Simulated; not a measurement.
# Offsets and T(E) for GaN/AlN, part 5 of 6

Wanted: offsets, T(E) and decay with thickness for GaN/AlN. The lead is GaN zinc blende(001) and the layer set into it AlN zinc blende(001), on a common net of side 3.217 Å (+0.0 % and +3.4 % against typed lattice constants near PBE's). Layer spacings come from each crystal relaxed along the normal on that net, and the joins take bond lengths estimated from both crystals. The first steps treat the bulk crystals alone. A measured valence offset exists (0.60 eV, GaN higher) and is compared at the end.

PBE DFT, plane waves, PAW files (the session's first sound run).

So far. Step 13 (T(E) of the stack, stack GaN 16 / AlN 16, barrier …): At the listed wavevectors the lead's channels close after +0.06 eV and open again at +1.62 eV (grid energies). At +1.82 eV, 0.2 eV over the upper of these grid energies, the mean transmission is 0.0011, and at -0.14 eV it is 0.0080. In the worse lead the potential repeats within 1.3 meV, which the program lets pass. Step 15 (Band offsets): The valence offset is -0.72 eV.

### Step 17. Relaxation

This step: PBE DFT, plane waves, PAW files.

The stack is relaxed at a fixed cell, since the spacings at the joins were only estimated. The total length stays as laid. The atoms in the middle of the lead are held.

Input file input.yaml:

```yaml
crystal:
  lattice:
    - [3.2173358544, 0.0, 0.0]
    - [0.0, 3.2173358544, 0.0]
    - [0.0, 0.0, 35.1254539426]
  atoms:
    - { symbol: Ga, position: [0.0, 0.0, 0.0] }
    - { symbol: "N", position: [0.5, 0.0, 0.032361887] }
    - { symbol: Ga, position: [0.5, 0.5, 0.0647237739] }
    - { symbol: "N", position: [0.0, 0.5, 0.0970856609] }
    - { symbol: Ga, position: [0.0, 0.0, 0.1294475478] }
    - { symbol: "N", position: [0.5, 0.0, 0.1618094348] }
    - { symbol: Ga, position: [0.5, 0.5, 0.1941713217] }
    - { symbol: "N", position: [0.0, 0.5, 0.2265332087] }
    - { symbol: Ga, position: [0.0, 0.0, 0.2588950956] }
    - { symbol: "N", position: [0.5, 0.0, 0.2912569826] }
    - { symbol: Ga, position: [0.5, 0.5, 0.3236188695] }
    - { symbol: "N", position: [0.0, 0.5, 0.3559807565] }
    - { symbol: Ga, position: [0.0, 0.0, 0.3883426434] }
    - { symbol: "N", position: [0.5, 0.0, 0.4207045304] }
    - { symbol: Ga, position: [0.5, 0.5, 0.4530664173] }
    - { symbol: "N", position: [0.0, 0.5, 0.4854283043] }
    - { symbol: Al, position: [0.0, 0.0, 0.516437836] }
    - { symbol: "N", position: [0.5, 0.0, 0.5465743465] }
    - { symbol: Al, position: [0.5, 0.5, 0.5767108571] }
    - { symbol: "N", position: [0.0, 0.5, 0.6068473676] }
    - { symbol: Al, position: [0.0, 0.0, 0.6369838782] }
    - { symbol: "N", position: [0.5, 0.0, 0.6671203887] }
    - { symbol: Al, position: [0.5, 0.5, 0.6972568993] }
    - { symbol: "N", position: [0.0, 0.5, 0.7273934098] }
    - { symbol: Al, position: [0.0, 0.0, 0.7575299204] }
    - { symbol: "N", position: [0.5, 0.0, 0.7876664309] }
    - { symbol: Al, position: [0.5, 0.5, 0.8178029415] }
    - { symbol: "N", position: [0.0, 0.5, 0.847939452] }
    - { symbol: Al, position: [0.0, 0.0, 0.8780759626] }
    - { symbol: "N", position: [0.5, 0.0, 0.9082124731] }
    - { symbol: Al, position: [0.5, 0.5, 0.9383489837] }
    - { symbol: "N", position: [0.0, 0.5, 0.9684854942] }
kpoints:
  mp_grid: { grid: [8, 8, 1] }
scf:
  occupations: { method: fixed }
  max_iter: 120
hamiltonian:
  xc: pbe
output:
  eigenvalues: false
  forces: true
relax:
  f_tol: 0.03
  max_steps: 40
  constraints: [{ sites: [2, 3, 4, 5, 6, 7, 8, 9, 10, 11, 12, 13] }]
```

Run with:

```sh
$ dft run input.yaml --threads 8 --pin off --max-ram 20480MiB --backend cpu --events-out ev --progress --plain --runs-dir out
```

Numbers of over 12 decimals in the logs are rounded to 6 here.

The program printed:

```text
settings of this run that can trade accuracy for cost: output.eigenvalues: false. Do not mix this run's numbers with those of runs without the same settings; the input reference describes each key
[...]
Crystal: 32 atoms, lattice volume = 363.592 Å³
Basis set: ecut = 420 eV, 7101 PW (Γ), exchange–correlation on 48×48×480 points (8 copies of the dense FFT grid, shifted against one another)
Bands: 136, of which v1, the nominal top of the filled ones, is band 104 counted from 1 (103 counted from 0)
Symmetry: 4 space group operations
[...]
k-points: 25 of 64
[...]
SCF iter   1: F=—  HF=-40736.650148 eV  |F-HF|=—  |Δ(HF+E_count)|=         —  Δρ=8.54e-4  dr2=2.82e-2  ethr=1.77e-3  ⟨swp⟩=4.8  Hψ=11011  notcnv=0  defer=724
[...]
SCF iter   6: F=-40736.647365 eV  HF=-40736.647365 eV  |F-HF|=3.45e-7  |Δ(HF+E_count)|=   6.82e-7  Δρ=1.58e-5  dr2=5.23e-7  ethr=3.31e-9  ⟨swp⟩=2.0  Hψ=9686  notcnv=0
SCF 1 converged in 6 iterations: F = -40736.647365 eV  dr2 = 5.23e-7
[...]
relax step   1: F+E_penalty+E_count = -40736.64736498 eV  Δ(F+E_penalty+E_count) = +0.000e0 eV  max|allowed force component| = 6.004e-1 eV/Å  Δτ_max = 0.0000 Å  (6 SCF iters, dr2 threshold 2.25e-5 eV, accepted)
[...]
SCF iter   5: F=-40736.665964 eV  HF=-40736.665967 eV  |F-HF|=2.53e-6  |Δ(HF+E_count)|=   2.07e-6  Δρ=3.38e-5  dr2=3.59e-6  ethr=1.08e-8  ⟨swp⟩=3.9  Hψ=9308  notcnv=0
SCF 2 converged in 5 iterations: F = -40736.665964 eV  dr2 = 3.59e-6
relax step   2: F+E_penalty+E_count = -40736.66596421 eV  Δ(F+E_penalty+E_count) = -1.860e-2 eV  max|allowed force component| = 2.732e-1 eV/Å  Δτ_max = 0.0247 Å  (5 SCF iters, dr2 threshold 2.25e-5 eV, accepted)
SCF iter   1: F=—  HF=-40736.670850 eV  |F-HF|=—  |Δ(HF+E_count)|=         —  Δρ=1.06e-3  dr2=5.11e-3  ethr=2.10e-5  ⟨swp⟩=3.8  Hψ=6455  notcnv=0  defer=625
[...]
SCF iter   5: F=-40736.670143 eV  HF=-40736.670144 eV  |F-HF|=9.46e-7  |Δ(HF+E_count)|=   3.17e-7  Δρ=2.12e-5  dr2=1.43e-6  ethr=2.24e-9  ⟨swp⟩=4.0  Hψ=10862  notcnv=0
SCF 3 converged in 5 iterations: F = -40736.670143 eV  dr2 = 1.43e-6
relax step   3: F+E_penalty+E_count = -40736.67014312 eV  Δ(F+E_penalty+E_count) = -4.179e-3 eV  max|allowed force component| = 2.830e-3 eV/Å  Δτ_max = 0.0169 Å  (5 SCF iters, dr2 threshold 4.66e-6 eV, accepted)
[...]
SCF iter   3: F=-40736.670144 eV  HF=-40736.670144 eV  |F-HF|=3.67e-8  |Δ(HF+E_count)|=   5.11e-8  Δρ=5.05e-6  dr2=8.54e-8  ethr=4.81e-11  ⟨swp⟩=3.7  Hψ=9056  notcnv=0
SCF 4 converged in 3 iterations: F = -40736.670144 eV  dr2 = 8.54e-8
relax step   4: F+E_penalty+E_count = -40736.67014393 eV  Δ(F+E_penalty+E_count) = -8.164e-7 eV  max|allowed force component| = 3.087e-3 eV/Å  Δτ_max = 0.0000 Å  (3 SCF iters, accepted)
SCF converged after 3 iterations
Free energy (F): -40736.670144 eV
[...]
Internal energy: -40736.670144 eV  (E = F + TS)
E sigma→0 (E₀):  -40736.670144 eV
Fermi energy:    8.152925 eV
[...]
--- Forces (eV/Å), atoms counted from 1 ---
  atom   1  Ga     0.00000000     0.00000000     0.00059437
  atom   2  N      0.00000000     0.00000000    -0.00008844
  atom   3  Ga     0.00000000     0.00000000     0.00797822
  atom   4  N      0.00000000     0.00000000    -0.00186361
  atom   5  Ga     0.00000000     0.00000000     0.00074240
  atom   6  N      0.00000000     0.00000000    -0.00039255
  atom   7  Ga     0.00000000     0.00000000     0.00023909
  atom   8  N      0.00000000     0.00000000     0.00002864
  atom   9  Ga     0.00000000     0.00000000    -0.00025405
  atom  10  N      0.00000000     0.00000000     0.00046133
  atom  11  Ga     0.00000000     0.00000000    -0.00081289
  atom  12  N      0.00000000     0.00000000     0.00212944
  atom  13  Ga     0.00000000     0.00000000     0.00467365
  atom  14  N      0.00000000     0.00000000     0.00623094
  atom  15  Ga     0.00000000     0.00000000    -0.00265599
  atom  16  N      0.00000000     0.00000000     0.00178467
  atom  17  Al     0.00000000     0.00000000     0.00000969
  atom  18  N      0.00000000     0.00000000    -0.00114010
  atom  19  Al     0.00000000     0.00000000    -0.00209558
  atom  20  N      0.00000000     0.00000000    -0.00105539
  atom  21  Al     0.00000000     0.00000000    -0.00128672
  atom  22  N      0.00000000     0.00000000    -0.00097651
  atom  23  Al     0.00000000     0.00000000    -0.00147627
  atom  24  N      0.00000000     0.00000000    -0.00056349
  atom  25  Al     0.00000000     0.00000000    -0.00154743
  atom  26  N      0.00000000     0.00000000    -0.00039025
  atom  27  Al     0.00000000     0.00000000    -0.00110994
  atom  28  N      0.00000000     0.00000000    -0.00062887
  atom  29  Al     0.00000000     0.00000000    -0.00058246
  atom  30  N      0.00000000     0.00000000    -0.00070188
  atom  31  Al     0.00000000     0.00000000    -0.00226780
  atom  32  N      0.00000000     0.00000000    -0.00308707
  max |Σ_I F_I| component: 1.05e-4 eV/Å
--- Relaxed structure (4 steps of the walk, 4 accepted, 0 SCFs on fresh bases) ---
  F+E_penalty+E_count = -40736.67014393 eV   max|allowed force component| = 3.087e-3 eV/Å
  atoms:
    - { symbol: Ga, position: [0.0, 0.0, -2.948693031309283e-5] }
    - { symbol: N, position: [0.5, 0.0, 0.032386] }
    - { symbol: Ga, position: [0.5, 0.5, 0.0647237739] }
    - { symbol: N, position: [0.0, 0.5, 0.0970856609] }
    - { symbol: Ga, position: [0.0, 0.0, 0.1294475478] }
    - { symbol: N, position: [0.5, 0.0, 0.1618094348] }
    - { symbol: Ga, position: [0.5, 0.5, 0.194171] }
    - { symbol: N, position: [0.0, 0.5, 0.2265332087] }
    - { symbol: Ga, position: [0.0, 0.0, 0.2588950956] }
    - { symbol: N, position: [0.5, 0.0, 0.291257] }
    - { symbol: Ga, position: [0.5, 0.5, 0.3236188695] }
    - { symbol: N, position: [0.0, 0.5, 0.3559807565] }
    - { symbol: Ga, position: [0.0, 0.0, 0.388343] }
    - { symbol: N, position: [0.5, 0.0, 0.4207045304] }
    - { symbol: Ga, position: [0.5, 0.5, 0.453159] }
    - { symbol: N, position: [0.0, 0.5, 0.485862] }
    - { symbol: Al, position: [0.0, 0.0, 0.515648] }
    - { symbol: N, position: [0.5, 0.0, 0.545745] }
    - { symbol: Al, position: [0.5, 0.5, 0.575905] }
    - { symbol: N, position: [0.0, 0.5, 0.606061] }
    - { symbol: Al, position: [0.0, 0.0, 0.636211] }
    - { symbol: N, position: [0.5, 0.0, 0.666361] }
    - { symbol: Al, position: [0.5, 0.5, 0.696508] }
    - { symbol: N, position: [0.0, 0.5, 0.726653] }
    - { symbol: Al, position: [0.0, 0.0, 0.756796] }
    - { symbol: N, position: [0.5, 0.0, 0.786936] }
    - { symbol: Al, position: [0.5, 0.5, 0.817075] }
    - { symbol: N, position: [0.0, 0.5, 0.847210] }
    - { symbol: Al, position: [0.0, 0.0, 0.877346] }
    - { symbol: N, position: [0.5, 0.0, 0.907481] }
    - { symbol: Al, position: [0.5, 0.5, 0.937548] }
    - { symbol: N, position: [0.0, 0.5, 0.967302] }
[...]
```

It took 37 s on 8 threads of Arm Neoverse V2, shared host; peak memory 2.3 GiB.

Step by step:

```tsv
step	energy less that of the first step (eV)	largest force component (eV/Å)
1	0.0000	0.6004
2	-0.0186	0.2732
3	-0.0228	0.0028
4	-0.0228	0.0031
```

The run keeps the 4 symmetry operations that it works with, so distortions that break them were not tested.

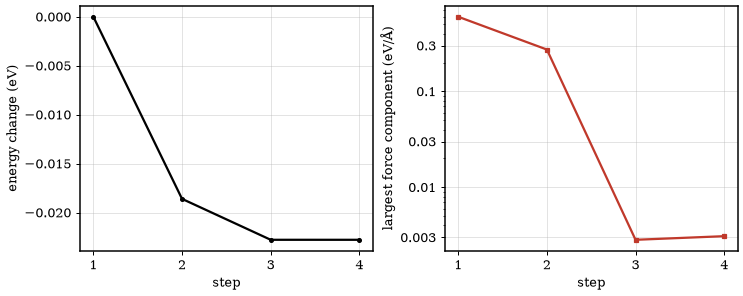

Energy and largest force along the relaxation.

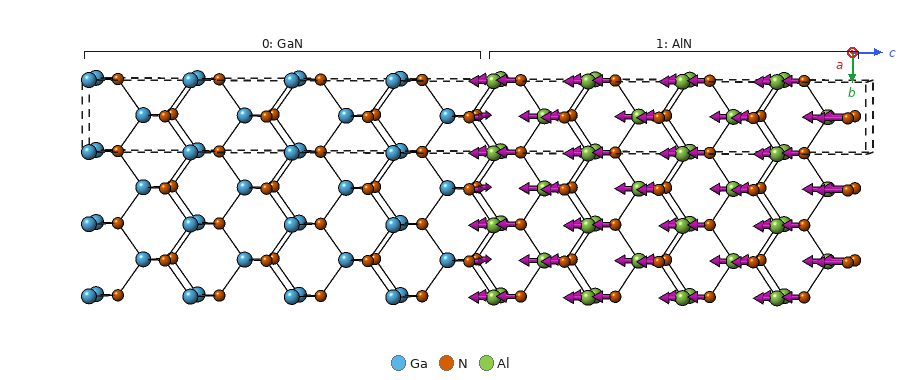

Displacements in the relaxation, exaggerated; the longest in the cell stands for 0.04 Å. 1×3×1 cells are drawn. Some periodic images of atoms are drawn too.

The atoms that moved most (Å):

```tsv
atom	dx	dy	dz	length
N32	0.000	0.000	-0.042	0.042
N18	0.000	0.000	-0.029	0.029
Al19	0.000	0.000	-0.028	0.028
Al31	0.000	0.000	-0.028	0.028
Al17	0.000	0.000	-0.028	0.028
N20	0.000	0.000	-0.028	0.028
Al21	0.000	0.000	-0.027	0.027
N22	0.000	0.000	-0.027	0.027
```

The relaxed structure:

```xyz
32
Lattice="3.2173 0.0000 0.0000 0.0000 3.2173 0.0000 0.0000 0.0000 35.1255" Properties=species:S:1:pos:R:3 pbc="T T T"
Ga    0.0000    0.0000   -0.0010
N     1.6087    0.0000    1.1376
Ga    1.6087    1.6087    2.2735
N     0.0000    1.6087    3.4102
Ga    0.0000    0.0000    4.5469
N     1.6087    0.0000    5.6836
Ga    1.6087    1.6087    6.8204
N     0.0000    1.6087    7.9571
Ga    0.0000    0.0000    9.0938
N     1.6087    0.0000   10.2305
Ga    1.6087    1.6087   11.3673
N     0.0000    1.6087   12.5040
Ga    0.0000    0.0000   13.6407
N     1.6087    0.0000   14.7774
Ga    1.6087    1.6087   15.9174
N     0.0000    1.6087   17.0661
Al    0.0000    0.0000   18.1124
N     1.6087    0.0000   19.1695
Al    1.6087    1.6087   20.2289
N     0.0000    1.6087   21.2882
Al    0.0000    0.0000   22.3472
N     1.6087    0.0000   23.4062
Al    1.6087    1.6087   24.4652
N     0.0000    1.6087   25.5240
Al    0.0000    0.0000   26.5828
N     1.6087    0.0000   27.6415
Al    1.6087    1.6087   28.7001
N     0.0000    1.6087   29.7586
Al    0.0000    0.0000   30.8172
N     1.6087    0.0000   31.8757
Al    1.6087    1.6087   32.9318
N     0.0000    1.6087   33.9769
```

This step gave:

| Property | Result |
| --- | --- |
| free energy | -40736.6701 eV |
| Fermi energy | 8.153 eV |

The largest force component on a free atom ends at 0.0031 eV/Å.

### Step 18. T(E) with relaxed joins, stack GaN 16 / AlN 16, barrier thickness 16.99 Å

This step: PBE DFT, plane waves, PAW files; ballistic transmission by layer matching, the first crystal as both leads.

T(E) again on the relaxed positions.

Input file input.yaml:

```yaml
crystal:
  lattice:
    - [3.2173358544, 0.0, 0.0]
    - [0.0, 3.2173358544, 0.0]
    - [0.0, 0.0, 35.1254539426]
  atoms:
    - { symbol: Ga, position: [0.0, 0.0, -2.94869e-05] }
    - { symbol: "N", position: [0.5, 0.0, 0.0323857479] }
    - { symbol: Ga, position: [0.5, 0.5, 0.0647237739] }
    - { symbol: "N", position: [0.0, 0.5, 0.0970856609] }
    - { symbol: Ga, position: [0.0, 0.0, 0.1294475478] }
    - { symbol: "N", position: [0.5, 0.0, 0.1618094348] }
    - { symbol: Ga, position: [0.5, 0.5, 0.1941713217] }
    - { symbol: "N", position: [0.0, 0.5, 0.2265332087] }
    - { symbol: Ga, position: [0.0, 0.0, 0.2588950956] }
    - { symbol: "N", position: [0.5, 0.0, 0.2912569826] }
    - { symbol: Ga, position: [0.5, 0.5, 0.3236188695] }
    - { symbol: "N", position: [0.0, 0.5, 0.3559807565] }
    - { symbol: Ga, position: [0.0, 0.0, 0.3883426434] }
    - { symbol: "N", position: [0.5, 0.0, 0.4207045304] }
    - { symbol: Ga, position: [0.5, 0.5, 0.4531585582] }
    - { symbol: "N", position: [0.0, 0.5, 0.4858622294] }
    - { symbol: Al, position: [0.0, 0.0, 0.5156477167] }
    - { symbol: "N", position: [0.5, 0.0, 0.5457448116] }
    - { symbol: Al, position: [0.5, 0.5, 0.5759054966] }
    - { symbol: "N", position: [0.0, 0.5, 0.6060607096] }
    - { symbol: Al, position: [0.0, 0.0, 0.6362109105] }
    - { symbol: "N", position: [0.5, 0.0, 0.6663611827] }
    - { symbol: Al, position: [0.5, 0.5, 0.6965084328] }
    - { symbol: "N", position: [0.0, 0.5, 0.7266531396] }
    - { symbol: Al, position: [0.0, 0.0, 0.7567962977] }
    - { symbol: "N", position: [0.5, 0.0, 0.7869362003] }
    - { symbol: Al, position: [0.5, 0.5, 0.8170754754] }
    - { symbol: "N", position: [0.0, 0.5, 0.847210284] }
    - { symbol: Al, position: [0.0, 0.0, 0.8773455907] }
    - { symbol: "N", position: [0.5, 0.0, 0.907481457] }
    - { symbol: Al, position: [0.5, 0.5, 0.937548257] }
    - { symbol: "N", position: [0.0, 0.5, 0.9673019883] }
kpoints:
  mp_grid: { grid: [8, 8, 1] }
scf:
  occupations: { method: fixed }
  max_iter: 120
hamiltonian:
  xc: pbe
output:
  eigenvalues: true
  transmission:
    leads: [[7, 9]]
    kpoints: [[0.0, 0.0]]
    e_range: [-1.5, 3.5]
    de: 0.06
  write_potential: true
  write_density: true
  volumetric_format: npy
checkpoint:
  write: relaxed.run
  compress: false
  write_wavefunctions: false
```

The program printed:

```text
[...]
Crystal: 32 atoms, lattice volume = 363.592 Å³
Basis set: ecut = 420 eV, 7101 PW (Γ)
Bands: 136, of which v1, the nominal top of the filled ones, is band 104 counted from 1 (103 counted from 0)
Symmetry: 4 space group operations
[...]
k-points: 25 of 64
[...]
SCF iter   1: F=—  HF=-40736.670048 eV  |F-HF|=—  |Δ(HF+E_count)|=         —  Δρ=8.17e-4  dr2=1.28e-2  ethr=1.77e-3  ⟨swp⟩=4.9  Hψ=11398  notcnv=0  defer=711
[...]
SCF iter   7: F=-40736.670067 eV  HF=-40736.670067 eV  |F-HF|=1.62e-8  |Δ(HF+E_count)|=   4.08e-7  Δρ=4.00e-6  dr2=5.06e-8  ethr=4.81e-11  ⟨swp⟩=15.3  Hψ=18062  notcnv=0
SCF 1 converged in 7 iterations: F = -40736.670067 eV  dr2 = 5.06e-8
[...]
transmission: 14 of 45 steps passed
transmission: 25 of 45 steps passed
transmission: 36 of 45 steps passed
transmission: 45 of 45 steps passed
SCF converged after 7 iterations
Free energy (F): -40736.670067 eV
[...]
Internal energy: -40736.670067 eV  (E = F + TS)
E sigma→0 (E₀):  -40736.670067 eV
Fermi energy:    8.153000 eV
[...]
--- Band table (eV; the first three rows and the last of 25) ---
  k-point 0: bands = [... 100 lower, 7.9379, 8.0675, 8.1529, 8.1530, 10.0703, 10.7397, 10.8573, 11.2880, ... 28 higher]
  k-point 1: bands = [... 100 lower, 7.9151, 7.9419, 8.0081, 8.1140, 10.8382, 11.2361, 11.3812, 11.7400, ... 28 higher]
  k-point 2: bands = [... 100 lower, 7.6471, 7.6552, 7.8223, 7.9745, 11.9916, 12.0827, 12.3393, 12.4359, ... 28 higher]
  k-point 24: bands = [... 100 lower, 5.9349, 5.9350, 5.9351, 5.9591, 11.1231, 11.1537, 11.5812, 11.6211, ... 28 higher]
--- Transmission ---
  basis      : 89 plane waves across, 45 finite elements along
  points     : 1, as listed
[...]
channels       : 0.000000e0 a spin
[...]
slowest decay  : 0.1184 /Å at (0.0000, 0.0000)
  junction   : crystal 0 to crystal 0, 9.04 to 41.89 Å
    transmission   : 0.000000e0 a spin
[...]
```

Run time: 22 s. Hardware: 8 threads; peak memory 2.5 GiB.

Numbers from this step:

- gap on the k-mesh: 1.917 eV
- potential step in the lower lead: 0.4 meV

One spin. The transmission, mean over the listed wavevectors by energy, zero at the highest filled level on the SCF mesh:

```tsv
energy (eV)	transmission, mean over the listed wavevectors
-1.5000	2.69
-1.4400	2.81
-1.2600	2.24
-1.0200	2.68
-0.7800	2.99
-0.4800	0.169
-0.2400	0.0398
0.0000	0.00786
0.2400	0
0.4800	0
0.7200	0
1.0200	0
1.2600	0
1.5000	0
1.7400	4.0e-4
1.9800	0.00131
2.2200	0.00286
2.5200	0.00806
2.7600	0.0103
3.0000	0.0471
3.2400	0.268
```

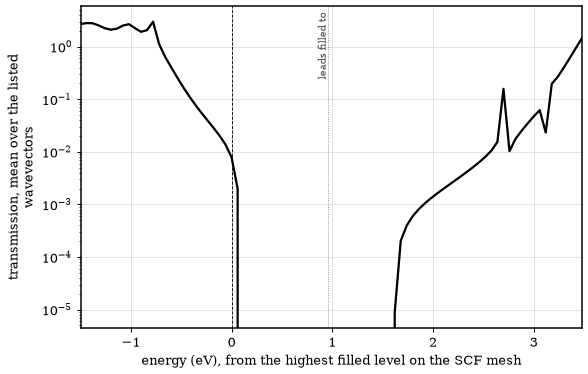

Transmission, mean over the listed wavevectors, plotted against energy.

At the listed wavevectors the lead's channels close after +0.06 eV and open again at +1.62 eV (grid energies). At +1.82 eV, 0.2 eV over the upper of these grid energies, the mean transmission is 6.7e-4, and at -0.14 eV it is 0.023. In the worse lead the potential repeats within 0.4 meV, which the program lets pass.

[end of part 5 of 6]

[Logs are printed without paths, hosts, clocks, repeated set-up lines and the standing remarks that a program may print on its own settings, such as how far it seeks lower states.]

[Hosts, paths, dates, database ids (printed as entryN), source tags and the programs' standing remarks are cut or masked in the printed files.]
